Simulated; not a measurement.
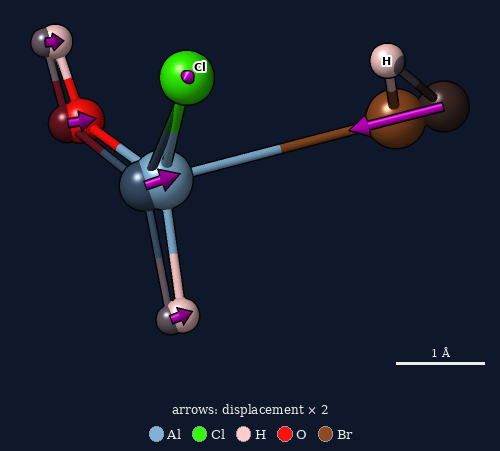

A relaxation of AlH₃OBrCl. The starting structure is drawn faded, the final one solid; purple arrows show the displacements, 2 times their true length. The two geometries are superimposed by the best rigid fit.

The picture is a ball-and-stick view, seen at a tilt.

The run was meant to prepare an end point of a later path (reaction) calculation, from a guessed geometry; whether the relaxed structure still is that end point isn't judged here.

These are results of RKS PBE0-D4/def2-SVP, not measurements.

Input file:
```yaml
crystal:
  periodic: [false, false, false]
  atoms:
    - { symbol: Al, position_ang: [0.039128, -0.253654, -0.032675] }
    - { symbol: Cl, position_ang: [-0.061337, -0.516987, 2.150263] }
    - { symbol: H, position_ang: [1.416486, 0.004283, -0.721526] }
    - { symbol: O, position_ang: [-1.375088, -0.52796, -0.919017] }
    - { symbol: H, position_ang: [-2.231185, -0.739403, -0.542328] }
    - { symbol: Br, position_ang: [-0.310973, 3.139428, 1.132322] }
    - { symbol: H, position_ang: [-0.250131, 2.044193, 2.15826] }
basis:
  gaussian: { orbitals: def2-SVP }
hamiltonian:
  xc: pbe0
  dispersion: d4
relax:
  f_tol: 0.03
  max_steps: 50
```

Launched with:
```bash
dft run input.yaml --threads 2 --pin off --max-ram 3072MiB --backend cpu --events-out ev --progress --plain --runs-dir out
```

### Which element moves most?

Bromine: up to 0.56 Å, against 0.22 Å for aluminium.

### Describe the change and its energy.

The largest move after the best rigid fit is that of Br6, 0.56 Å. Largest moves by element: Br 0.56 Å, Al 0.22 Å, O 0.17 Å, H 0.14 Å, Cl 0.08 Å. Among the contacts that change: Al1–Br6 3.605 → 2.845 Å, Br6–H7 1.502 → 1.433 Å, Al1–Cl2 2.201 → 2.145 Å, Al1–H3 1.561 → 1.568 Å. New bonds form, among them: Al1–Br6 (3.60 → 2.85 Å). Among the angles between lasting bonds that change: H3–Al1–O4 122.2° → 118.9°, Al1–O4–H5 125.2° → 127.2°. After 10 geometry steps the energy has fallen by 0.198 eV. Largest force component: 1.2 eV/Å at the start, 0.019 eV/Å at the end.

Limits of the set-up: the start holds two separate molecules, 2.6 Å apart at their closest, whose relative position is a soft coordinate.

Run time: a run of the PBE0-D4/def2-SVP relaxation behind this (7 atoms in its input) took 37 s of wall time on 2 threads of Arm Neoverse V1, with a peak memory of 0.2 GiB. The host was shared with other jobs. The program was a development build.
